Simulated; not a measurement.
**F3H2NSn: single point in a Gaussian basis, by script**

A script is to give a single point in a Gaussian basis; the system is F3H2NSn.

All numbers are computed with an electronic-structure code through its Python package. Level of theory: PBE0/def2-TZVP.

### Step 1. The structure

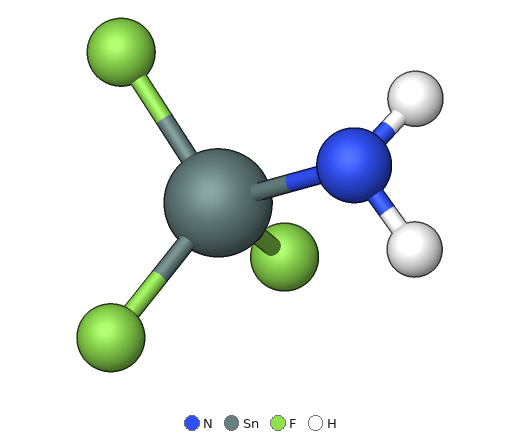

The structure that the script starts from, seen from a chosen angle (nitrogen blue, tin teal, fluorine green, hydrogen white).

No structure file is read: the coordinates are typed or built in the script.

### Step 2. The script

The input, energy_f3h2nsn.py:

```python
"""Single point of F3H2NSn in a Gaussian basis."""

from dataclasses import dataclass

import dft


@dataclass
class Options:
    basis: str = "def2-TZVP"
    functional: str = "PBE0"


opts = Options()

geometry_ang = [
    ("N", [-0.4169, 1.0672, 0.6705]),
    ("Sn", [0.4145, -0.5362, -0.2122]),
    ("F", [0.8461, -1.8227, 1.1518]),
    ("F", [-0.7469, -1.3318, -1.4735]),
    ("F", [2.0301, 0.0096, -1.1671]),
    ("H", [-0.7428, 1.7659, -0.1216]),
    ("H", [-1.3228, 0.7799, 1.1064]),
]
molecule = dft.Crystal.molecule()
for symbol, xyz in geometry_ang:
    molecule = molecule.atom(symbol, xyz)

calculation = (
    molecule.calculation()
    .basis(gaussian=opts.basis)  # atom-centred Gaussian functions
    .functional(opts.functional)
)
out = calculation.run(threads=1)
rep = out.report

print(f"E = {rep['free_energy_ev']:.6f} eV = {rep['free_energy_ev'] / 27.211386246:.7f} Ha")
print("converged:", rep["converged"], " doubts:", rep["published_state_doubts"] or "none")

field = rep["mean_field"]
print("<S^2> =", round(abs(field["state"]["spin_squared"]), 4), " all-electron relativity setting:", field["relativity"])
print("passes:", field["passes"])
if "symmetry" in field:
    print("occupied orbitals by irrep:", field["symmetry"]["occupied"])
```

### Step 3. Running it

Run with:

```
$ python energy_f3h2nsn.py
```

What it wrote:

```text
E = -15502.256587 eV = -569.6974218 Ha
converged: True  doubts: none
<S^2> = 0.0  all-electron relativity setting: none
passes: {'evaluations': 16, 'products': 12}
occupied orbitals by irrep: [{'A': 29}, {'A': 29}]
```

Wall time 6.2 s (1 thread of Arm Neoverse V1, shared host); peak memory 0.37 GiB.

### Step 4. The run's own record

From the engine's report, whether the script printed it or not:

```
             item         value
SCF cycles in all            18
         orbitals           186
total energy (eV)  -15502.25659
```

### Step 5. The command-line twin

The engine's input of that run, saved to a file, gives the whole log.

The input, input.yaml:

```yaml
crystal:
  periodic: [false, false, false]
  atoms:
    - { symbol: "N", position_ang: [-0.4169, 1.0672, 0.6705] }
    - { symbol: Sn, position_ang: [0.4145, -0.5362, -0.2122] }
    - { symbol: F, position_ang: [0.8461, -1.8227, 1.1518] }
    - { symbol: F, position_ang: [-0.7469, -1.3318, -1.4735] }
    - { symbol: F, position_ang: [2.0301, 0.0096, -1.1671] }
    - { symbol: H, position_ang: [-0.7428, 1.7659, -0.1216] }
    - { symbol: H, position_ang: [-1.3228, 0.7799, 1.1064] }
basis:
  gaussian: { orbitals: def2-TZVP }
hamiltonian:
  xc: pbe0
```

Run with:

```
$ dft run input.yaml --threads 1 --pin off --max-ram 4096MiB --backend cpu --events-out ev --progress --plain --runs-dir out
```

What it wrote:

```text
Warning: RAYON_NUM_THREADS=1 ignored (pool sized by the plan → 1); use --threads N
Engine: dft, aarch64-unknown-linux-gnu
Functional definition: PBE0
  parameter a = 0.25
  parameter kappa = 0.804
  parameter beta = 0.06672455060314922
  exchange = (1 - a)*pbe_x(kappa = kappa, mu = beta*pi^2/3) + a*exact_x
  correlation = pbe_c(beta = beta)
1172 factors; their error is unknown
mean field evaluation 1: about -15491.7520 eV, gradient 8.0e1 eV
mean field evaluation 2: about -15472.6406 eV, gradient 1.3e2 eV
mean field evaluation 4: about -15502.0953 eV, gradient 6.7e0 eV
mean field evaluation 8: about -15502.1533 eV, gradient 5.9e-2 eV
mean field evaluation 16: about -15502.2566 eV, gradient 2.1e-4 eV
mean field -15502.25655045 eV, -569.6974204221 hartree, gradient 5.1e-5 eV, S^2 0.000000; 0 other end points of the search recorded, 0 dependent functions left out
reference -15502.25658703 eV, -569.6974217664 hartree; 29, 29 occupied and 157, 157 virtual orbitals, 1172 factors
Total energy: -15502.25658703 eV, -569.6974217664 hartree
```

It took 5.9 s on 1 thread of Arm Neoverse V1, shared host; peak memory 0.3 GiB.

Script and command line differ by 0.000 meV in the energy.

### Step 6. Results

| quantity | value |
| --- | --- |
| total energy | -15502.2566 eV |

**Reading.** The run converged in 18 cycles with 186 orbitals. Notes:
- The geometry is a force-field or estimated start, not a minimum of this method, and the basis set is short of its limit.
- def2 sets replace the cores of elements past krypton by effective core potentials.
